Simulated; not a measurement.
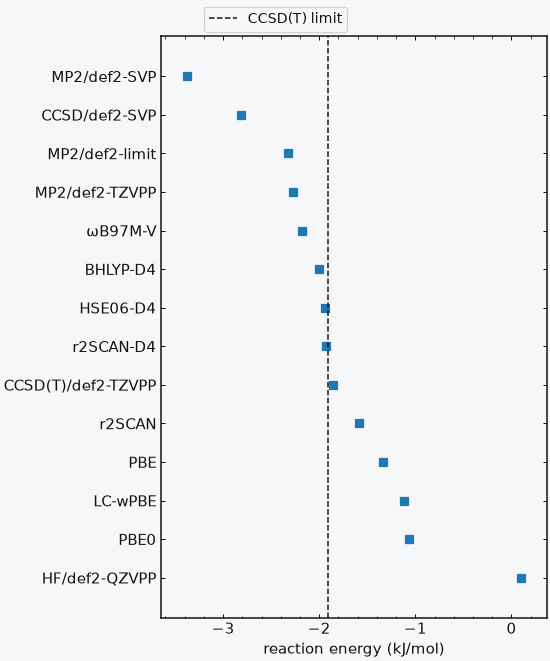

Electronic reaction energy of CH₆OSeSi (CO[SiH2][SeH]) + SiH₃SOCl (O[SiH](S)Cl) → CH₅ClOSSi (CO[SiH](S)Cl) + SiH₄SeO (O[SiH2][SeH]) (SMILES in brackets) at several levels (functionals in def2-TZVPP unless a basis is named), isolated molecules at PBE0-D4 triple-zeta geometries, minima by their frequencies, no zero-point or thermal terms. The line is frozen-core CCSD(T) at the basis limit (MP2 extrapolated from triple and quadruple zeta, plus CCSD(T) less MP2 in a smaller set). No dispersion term is added to r2SCAN, PBE, LC-wPBE and PBE0. The distance of MP2/def2-SVP, CCSD/def2-SVP, MP2/def2-TZVPP and CCSD(T)/def2-TZVPP to the limit includes basis error.

Which level comes closest to the line (CCSD(T) limit), and which misses most?

Closest r2SCAN-D4 (−1.9 kJ/mol), HSE06-D4 (−1.9 kJ/mol) and CCSD(T)/def2-TZVPP (−1.9 kJ/mol), against −1.9 kJ/mol; farthest HF/def2-QZVPP (0.1 kJ/mol).

Give the values.

| level | kJ/mol | less CCSD(T) limit |
| --- | --- | --- |
| MP2/def2-SVP | −3.4 | −1.5 |
| CCSD/def2-SVP | −2.8 | −0.9 |
| MP2/def2-limit | −2.3 | −0.4 |
| MP2/def2-TZVPP | −2.3 | −0.4 |
| ωB97M-V | −2.2 | −0.3 |
| BHLYP-D4 | −2.0 | −0.1 |
| HSE06-D4 | −1.9 | 0.0 |
| r2SCAN-D4 | −1.9 | 0.0 |
| CCSD(T)/def2-TZVPP | −1.9 | 0.0 |
| r2SCAN | −1.6 | 0.3 |
| PBE | −1.3 | 0.6 |
| LC-wPBE | −1.1 | 0.8 |
| PBE0 | −1.1 | 0.8 |
| HF/def2-QZVPP | 0.1 | 2.0 |
| CCSD(T) limit | −1.9 | 0.0 |

Known limits of this run: no scalar relativity up to krypton; outer-core shells are correlated without core-valence functions, which makes the correlated values less sure; one conformer of each flexible molecule.
